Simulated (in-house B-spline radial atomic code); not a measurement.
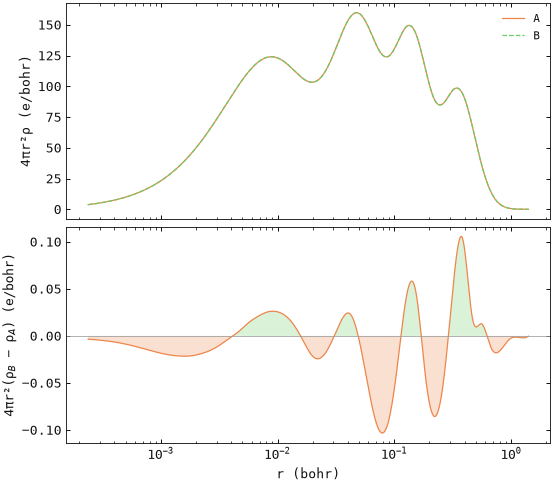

Po²⁵⁺ (Z = 84, 59 electrons) in [Kr] 4d10 4f13 (high spin) was computed by two methods: CAM-B3LYP; TPSSh. Both runs are scalar-relativistic, spin-polarised and spherical. Computed with an in-house B-spline radial code.

The plot shows both radial densities and the radial density of run B less that of run A; on the logarithmic r axis, areas aren't charges.

A is CAM-B3LYP and B is TPSSh.

**Where does the charge move between the methods?**

B holds 0.016 electrons more than A where the difference is positive (most at r = 0.38 bohr) and as many fewer where it is negative (most at r = 0.079 bohr), out of 59 electrons.

Of two timed runs behind this, the shorter took 1 s of wall time and the longer 2.2 s, on one thread (processor not recorded).
